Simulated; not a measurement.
# Electronic density of states of glassy 61Al₂O₃-39P₂O₅ (mol %)

Glassy 61Al₂O₃-39P₂O₅ (mol %). The cell has 104 atoms. It was melted and quenched with a classical force field, then relaxed with the functional used here. An r²SCAN calculation by the program (a plane-wave cutoff of 500 eV and the Γ point alone). The curves show what each element contributes.

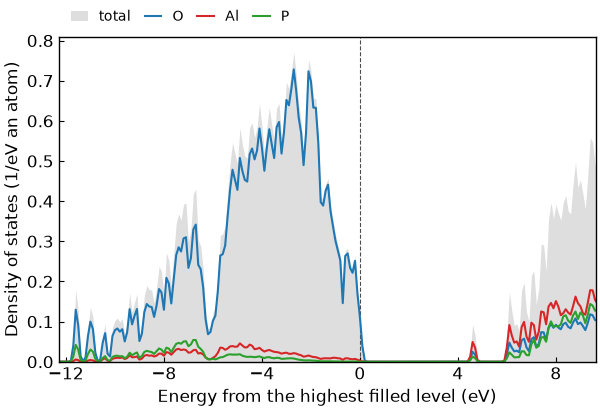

The gap between the highest filled and the lowest empty level is 4.6 eV. Only the Γ point was run; other k-points may narrow this a little. The uppermost 1.5 eV of filled states are almost all O p. The coloured curves come from projections on atomic orbitals, which miss part of the empty states. The lone peak at 4.6 eV is a single level: the Γ point catches only the bottom of that band, and more k-points would fill the empty stretch above it. r²SCAN as a rule gives too small a gap. Another cell of the same composition would give somewhat different levels, above all at the edges of the gap, where single levels can stand apart from the rest.

The run (SCF and DOS, r2SCAN, Al11P7O34, 104 atoms, k-mesh 1×1×1, cutoff 500 eV) took 17 s on 4 threads of AMD EPYC 9R45 (Zen 5), shared host.
